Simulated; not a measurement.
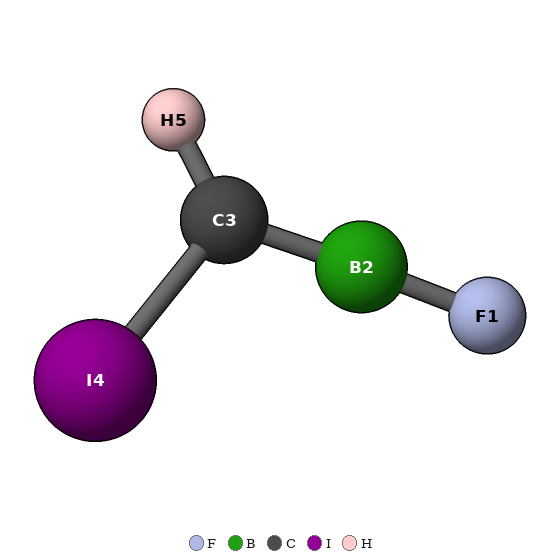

Numbered structure. The geometry was computed by an optimisation with PBE0-D4/def2-TZVP. No frequency run is at hand to confirm it as a minimum.

List the bonds and their lengths.

```json
{"bond": "F1–B2", "length (Å)": "1.279"}
{"bond": "B2–C3", "length (Å)": "1.376"}
{"bond": "C3–I4", "length (Å)": "2.096"}
{"bond": "C3–H5", "length (Å)": "1.076"}
```

Timing: the PBE0-D4/def2-TZVP run behind this (5 atoms in its input) needed 25 s of wall time on 2 threads of Arm Neoverse V1. The host was shared with other jobs. The program was a development build.
